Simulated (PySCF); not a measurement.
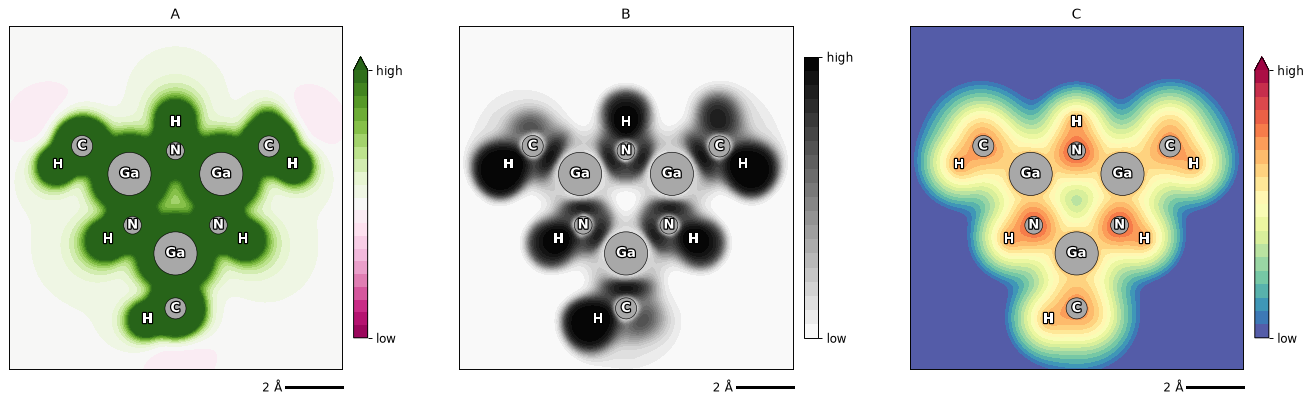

C3H12Ga3N3 ((MeGaNH)3 ring): 3 fields on the plane of atoms Ga4, N3 and H13, with unlabelled colour scales. Grey discs cover the atomic cores.

Geometry: PBE0-D3(BJ)/def2-SVP.

Method: CAM-B3LYP/def2-SVPD, SCF density, gas phase (PySCF).

The panels show electron density, electron localisation function and electrostatic potential in some order. Assign them.

Answer. Panel A: electrostatic potential (strongly positive close to the atoms and fading to about zero outside). Panel B: electron localisation function. Panel C: electron density. From the grid: Ga–N (1.84 Å): ρ is about 0.89 e/Å³ halfway; the ELF peaks at about 0.85 in the valence shell of N, 0.6 Å from its nucleus, and is about 0.35 at the midpoint. C–Ga (1.96 Å): ρ is about 0.8 e/Å³ halfway; the ELF peaks at about 0.90 in the valence shell of C, 0.7 Å from its nucleus, and is about 0.60 at the midpoint.

Timing: the TDDFT CAM-B3LYP/def2-SVPD run behind this (21 atoms in its input) took 85 s of wall time on 2 threads of AMD EPYC 9R45, with a peak memory of 2.8 GiB. The host was shared with other jobs.
